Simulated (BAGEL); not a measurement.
**C2H7NSi (SMILES C=N[SiH2]C): levels of theory compared**

Aim: a comparison of 3 runs (B3LYP/6-31G*, PBE0/6-31G*, RI-MP2/6-31G*) of C2H7NSi. 

Program for the calculation: BAGEL 1.2.2.

2 further runs of the same task are left out: 2 set aside as unsound or not needed.

### Step 1. The system as given

The species is C2H7NSi (11 atoms), meant as a singlet with charge 0. As SMILES, `C=N[SiH2]C`. The shape is that of a PBE0-D4/def2-TZVP optimisation. This is one conformer, not always the lowest.

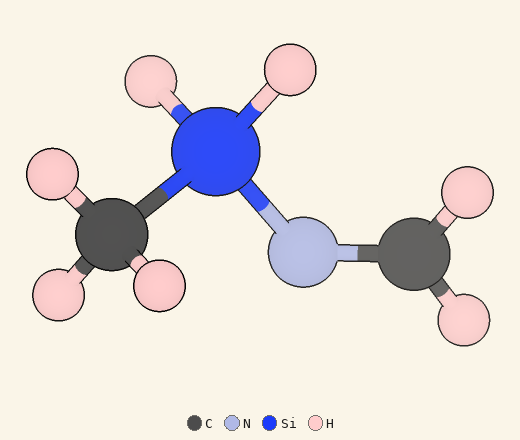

The structure, seen from a chosen angle (carbon dark grey, nitrogen light blue, silicon blue, hydrogen pink).

### Step 2. A single-point energy at B3LYP/6-31G(d) (density fitting with cc-pvqz-jkfit, spherical functions) (run 1)

Input file job.json:

```json
{ "bagel" : [

{
  "title" : "molecule",
  "basis" : "6-31gs.json",
  "df_basis" : "cc-pvqz-jkfit",
  "angstrom" : "true",
  "geometry" : [
    { "atom" : "C", "xyz" : [      -0.763200,       2.027200,       0.389900 ] },
    { "atom" : "N", "xyz" : [      -0.749500,       1.001600,      -0.336400 ] },
    { "atom" : "Si", "xyz" : [      -0.379200,      -0.602800,       0.247400 ] },
    { "atom" : "C", "xyz" : [       1.068600,      -1.271000,      -0.713200 ] },
    { "atom" : "H", "xyz" : [      -0.997700,       3.009000,      -0.039500 ] },
    { "atom" : "H", "xyz" : [      -0.550300,       2.023600,       1.471900 ] },
    { "atom" : "H", "xyz" : [      -0.075100,      -0.581600,       1.713400 ] },
    { "atom" : "H", "xyz" : [      -1.590400,      -1.434700,       0.023400 ] },
    { "atom" : "H", "xyz" : [       0.849500,      -1.270200,      -1.783000 ] },
    { "atom" : "H", "xyz" : [       1.292800,      -2.296000,      -0.407900 ] },
    { "atom" : "H", "xyz" : [       1.959900,      -0.662200,      -0.545500 ] }
  ]
},

{ "title" : "ks", "xc_func" : "b3lyp" },

{ "title" : "print", "file" : "orbitals.molden", "orbitals" : "true" }

]}
```

The basis set 6-31G* is read from a file made from the Basis Set Exchange's data (not shown).

Started as:

```sh
$ BAGEL_NUM_THREADS=1 BAGEL job.json > job.out
```

Output:

```text
* using 1 threads per process

  ===============================================================
  ===============================================================

  *** Geometry ***

  { "atom" : "C", "xyz" : [     -1.442239,      3.830853,      0.736804 ] },
  { "atom" : "N", "xyz" : [     -1.416350,      1.892750,     -0.635704 ] },
  { "atom" : "Si", "xyz" : [     -0.716584,     -1.139127,      0.467518 ] },
[... 7 lines of this table left out ...]
  { "atom" : "H", "xyz" : [      3.703674,     -1.251377,     -1.030846 ] },

  Number of auxiliary basis functions:      823

  Since a DF basis is specified, we compute 2- and 3-index integrals:
    o Being stored without compression. Storage requirement is 0.036 GB

  Number of basis functions:       74
  Number of electrons      :       40

    * METHOD: MOLECULE                             0.86

  *** Kohn-Sham DFT ***

    * Removing 20423 points whose weight is below 1.00e-10
    * Grid points: 143543

  === Nuclear Repulsion ===
   159.5228720387

       - DIIS with orbital gradients will be used.

  === KS iteration (b3lyp / 6-31gs.json) ===
      0       -386.68277241          0.13612755           0.49
      1       -327.04815794          0.21271821           0.49
      2       -378.97103120          0.13225363           0.52
[... 19 lines of this table left out ...]
     22       -424.66309159          0.00000000           0.54
    * SCF iteration converged.

    * Permanent dipole moment:
           (   -0.310632,    -0.103892,    -0.317742) a.u.

    * METHOD: KS                                  12.82

    * METHOD: PRINT                                0.01

  ===============================================================
```

Wall time 14 s (1 thread of Arm Neoverse V1, shared host); peak memory 0.51 GiB.

### Step 3. The energy at PBE0/6-31G(d) (density fitting with cc-pvqz-jkfit, spherical functions) (run 2)

Input file input.json:

```json
{ "bagel" : [

{
  "title" : "molecule",
  "basis" : "6-31gs.json",
  "df_basis" : "cc-pvqz-jkfit",
  "angstrom" : true,
  "geometry" : [
    { "atom" : "C", "xyz" : [   -0.763200,    2.027200,    0.389900 ] },
    { "atom" : "N", "xyz" : [   -0.749500,    1.001600,   -0.336400 ] },
    { "atom" : "Si", "xyz" : [   -0.379200,   -0.602800,    0.247400 ] },
    { "atom" : "C", "xyz" : [    1.068600,   -1.271000,   -0.713200 ] },
    { "atom" : "H", "xyz" : [   -0.997700,    3.009000,   -0.039500 ] },
    { "atom" : "H", "xyz" : [   -0.550300,    2.023600,    1.471900 ] },
    { "atom" : "H", "xyz" : [   -0.075100,   -0.581600,    1.713400 ] },
    { "atom" : "H", "xyz" : [   -1.590400,   -1.434700,    0.023400 ] },
    { "atom" : "H", "xyz" : [    0.849500,   -1.270200,   -1.783000 ] },
    { "atom" : "H", "xyz" : [    1.292800,   -2.296000,   -0.407900 ] },
    { "atom" : "H", "xyz" : [    1.959900,   -0.662200,   -0.545500 ] }
  ]
},
{
  "title" : "ks",
  "xc_func" : "pbe0"
},
{
  "title" : "print",
  "file" : "orbitals.molden",
  "orbitals" : true
}

]}
```

The basis set 6-31G* is read from a file made from the Basis Set Exchange's data (not shown).

Started as:

```sh
$ BAGEL_NUM_THREADS=1 BAGEL input.json > input.out
```

Output:

```text
* using 1 threads per process

  ===============================================================
  ===============================================================

  *** Geometry ***

  { "atom" : "C", "xyz" : [     -1.442239,      3.830853,      0.736804 ] },
  { "atom" : "N", "xyz" : [     -1.416350,      1.892750,     -0.635704 ] },
  { "atom" : "Si", "xyz" : [     -0.716584,     -1.139127,      0.467518 ] },
[... 7 lines of this table left out ...]
  { "atom" : "H", "xyz" : [      3.703674,     -1.251377,     -1.030846 ] },

  Number of auxiliary basis functions:      823

  Since a DF basis is specified, we compute 2- and 3-index integrals:
    o Being stored without compression. Storage requirement is 0.036 GB

  Number of basis functions:       74
  Number of electrons      :       40

    * METHOD: MOLECULE                             0.82

  *** Kohn-Sham DFT ***

    * Removing 20423 points whose weight is below 1.00e-10
    * Grid points: 143543

  === Nuclear Repulsion ===
   159.5228720387

       - DIIS with orbital gradients will be used.

  === KS iteration (pbe0 / 6-31gs.json) ===
      0       -386.42466740          0.13572862           0.54
      1       -329.34405744          0.24020369           0.55
      2       -379.05889966          0.13263883           0.53
[... 17 lines of this table left out ...]
     20       -424.34987329          0.00000000           0.53
    * SCF iteration converged.

    * Permanent dipole moment:
           (   -0.317208,    -0.112405,    -0.329721) a.u.

    * METHOD: KS                                  12.15

    * METHOD: PRINT                                0.01

  ===============================================================
```

Wall time 13 s (1 thread of Arm Neoverse V1, shared host); peak memory 0.51 GiB.

### Step 4. A single-point energy at RI-MP2/6-31G(d) (density fitting with cc-pvqz-jkfit, spherical functions) (run 3)

Input file input.json:

```json
{ "bagel": [

{
  "title": "molecule",
  "basis": "6-31gs.json",
  "df_basis": "cc-pvqz-jkfit",
  "angstrom": true,
  "geometry": [
    { "atom": "C", "xyz": [      -0.763200,       2.027200,       0.389900 ] },
    { "atom": "N", "xyz": [      -0.749500,       1.001600,      -0.336400 ] },
    { "atom": "Si", "xyz": [      -0.379200,      -0.602800,       0.247400 ] },
    { "atom": "C", "xyz": [       1.068600,      -1.271000,      -0.713200 ] },
    { "atom": "H", "xyz": [      -0.997700,       3.009000,      -0.039500 ] },
    { "atom": "H", "xyz": [      -0.550300,       2.023600,       1.471900 ] },
    { "atom": "H", "xyz": [      -0.075100,      -0.581600,       1.713400 ] },
    { "atom": "H", "xyz": [      -1.590400,      -1.434700,       0.023400 ] },
    { "atom": "H", "xyz": [       0.849500,      -1.270200,      -1.783000 ] },
    { "atom": "H", "xyz": [       1.292800,      -2.296000,      -0.407900 ] },
    { "atom": "H", "xyz": [       1.959900,      -0.662200,      -0.545500 ] }
  ]
},

{ "title": "hf" },

{ "title": "mp2", "ncore": 8 }

]}
```

The basis set 6-31G* is read from a file made from the Basis Set Exchange's data (not shown).

Started as:

```sh
$ BAGEL_NUM_THREADS=1 BAGEL input.json > input.out
```

Output:

```text
* using 1 threads per process

  ===============================================================
  ===============================================================

  *** Geometry ***

  { "atom" : "C", "xyz" : [     -1.442239,      3.830853,      0.736804 ] },
  { "atom" : "N", "xyz" : [     -1.416350,      1.892750,     -0.635704 ] },
  { "atom" : "Si", "xyz" : [     -0.716584,     -1.139127,      0.467518 ] },
[... 7 lines of this table left out ...]
  { "atom" : "H", "xyz" : [      3.703674,     -1.251377,     -1.030846 ] },

[... 23 lines left out ...]
    * SCF iteration converged.
[... 1 line left out ...]
    * Permanent dipole moment:
[... 2 lines left out ...]
    * METHOD: HF                                   2.36

  *** RHF ***

  === Nuclear Repulsion ===
   159.5228720387

      * DIIS with orbital gradients will be used.

  === RHF iteration (6-31gs.json) ===
      0       -423.17148208          0.00000000           0.15
    * SCF iteration converged.

    * Permanent dipole moment:
           (   -0.284219,    -0.217435,    -0.458299) a.u.

  === DF-MP2 calculation ===

    * freezing 8 orbitals
    * 3-index integral transformation done
    * assembly done

      MP2 correlation energy:   -0.4894750389      0.08

      MP2 total energy:       -423.6609571180

    * METHOD: MP2                                  0.39

  ===============================================================
```

It took 3.9 s on 1 thread of Arm Neoverse V1, shared host.

### Step 5. Overview of the runs

| run | level | frozen core orbitals | energy (Eh) | dipole moment (D) | HOMO energy (eV) | LUMO energy (eV) | wall time |
| --- | --- | --- | --- | --- | --- | --- | --- |
| 1 | B3LYP/6-31G* (density fitting with cc-pvqz-jkfit, spherical functions) | – | -424.663092 | 1.16 | -6.59 | -0.61 | 14 s |
| 2 | PBE0/6-31G* (density fitting with cc-pvqz-jkfit, spherical functions) | – | -424.349873 | 1.20 | -6.86 | -0.42 | 13 s |
| 3 | RI-MP2/6-31G* (density fitting with cc-pvqz-jkfit, spherical functions) | 8 | -423.660957 | – | – | – | 3.9 s |

### Step 6. Summary of results

```
                                          quantity          value
                               run 3: total energy  -423.66096 Eh
run 3: correlation energy (8 core orbitals frozen)     -489.5 mEh
```

What this shows: Totals of different functionals can't be ranked against each other. All runs together took 31 s, the longest 14 s.
